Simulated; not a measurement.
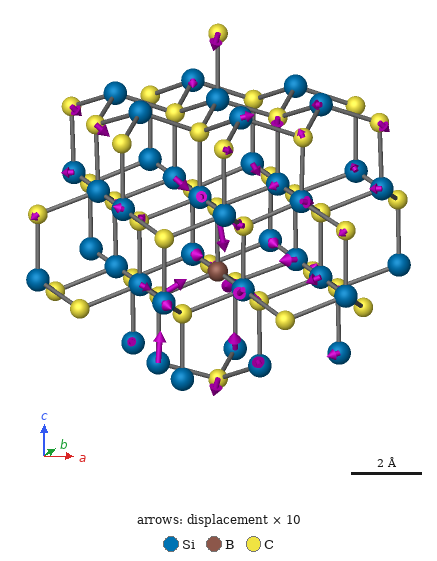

A relaxation of a defect cell of composition Si47BC48 (cell charge −2). The starting structure is drawn; purple arrows show the displacements, 10 times their true length.

Style: ball-and-stick. Shown: the atoms within 5.8 Å of the atom that moves most (axes of the cell of the calculation), slightly off an axis.

These are results of DFT, PBEsol, PAW, plane waves, not measurements. Set-up: plane-wave cutoff 420 eV; k-point mesh 1 × 1 × 1; mesh shifted by (0.25, 0.25, 0.25); collinear spin; atoms relaxed in a fixed cell; force threshold 0.03 eV/Å; at most 80 steps.

### What did the optimiser do to the structure, and how much energy did it gain?

The largest moves, 0.14 Å, are those of C atoms. Largest moves by element: C 0.14 Å, Si 0.09 Å, B 0.01 Å. The cell doesn't change. Some distances before and after: B–C 1.884 → 1.748 Å, B–C 1.867 → 1.755 Å, C–Si 1.823 → 1.885 Å, C–Si 1.932 → 1.875 Å. Among the angles between lasting bonds that change: Si–C–Si 111.6° → 106.3°, C–Si–C 108.3° → 113.2°, Si–C–B 107.7° → 112.4°. After 4 geometry steps the energy has fallen by 1.777 eV per cell of the calculation. The largest force component goes from 1.8 to 0.0047 eV/Å.

Limits of the set-up: the cell is charged, on a uniform background, and energies carry no finite-size correction.

Time and hardware: the PBEsol relaxation behind this (96 atoms in its input) needed 4.2 s of wall time on one NVIDIA GB200 GPU, with 8 threads of Arm Neoverse V2. Launch command: `dft run in.yaml --threads 8 --pin off --max-ram 118750MiB --runs-dir r --events-out ev --progress --plain --backend cuda --devices 0, --max-vram 170GiB`. The host was shared, and the program was a development build.
